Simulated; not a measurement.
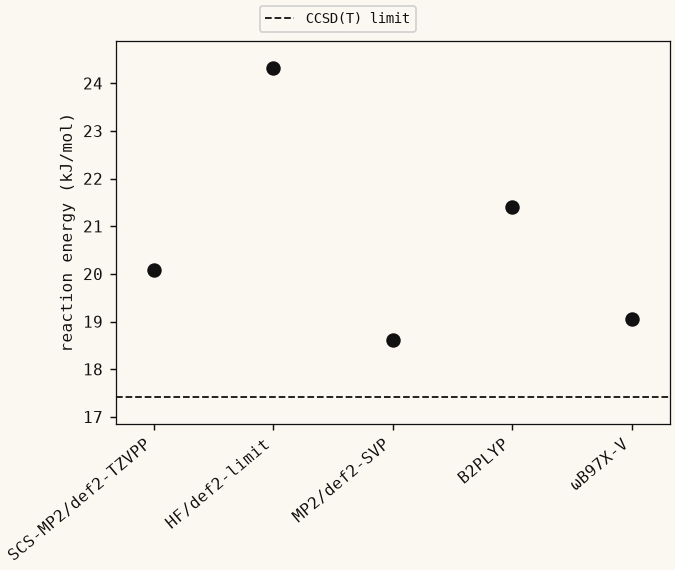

Electronic reaction energy of CH₅AlO₂S (C[O][Al]([OH])[SH]) + CH₆BNS (CB(N)S) → AlNH₄SO ([NH2][Al]([OH])[SH]) + C₂H₇BOS (COB(C)S) (SMILES in brackets) at several levels (functionals in def2-TZVPP unless a basis is named), isolated molecules at PBE0-D4 triple-zeta geometries, minima by their frequencies, no zero-point or thermal terms. The line is frozen-core CCSD(T) at the basis limit (MP2 extrapolated from triple and quadruple zeta, plus CCSD(T) less MP2 in a smaller set). B2PLYP holds a correlation term that converges slowly with the basis, so part of the distance to the limit is basis error. No dispersion term is added to B2PLYP. The distance of SCS-MP2/def2-TZVPP and MP2/def2-SVP to the limit includes basis error.

Which level comes closest to the line (CCSD(T) limit), and which misses most?

Closest MP2/def2-SVP (18.6 kJ/mol), against 17.4 kJ/mol; farthest HF/def2-limit (24.3 kJ/mol).

What do zero-point energy and temperature add?

Zero-point change −2.4 kJ/mol; at 298.15 K and 1 bar the CCSD(T) limit plus thermal terms gives an enthalpy of reaction of 14.9 and a free energy of 17.7 kJ/mol (harmonic PBE0-D4 modes, ideal gas).

Known limits of this run: one conformer of each flexible molecule.
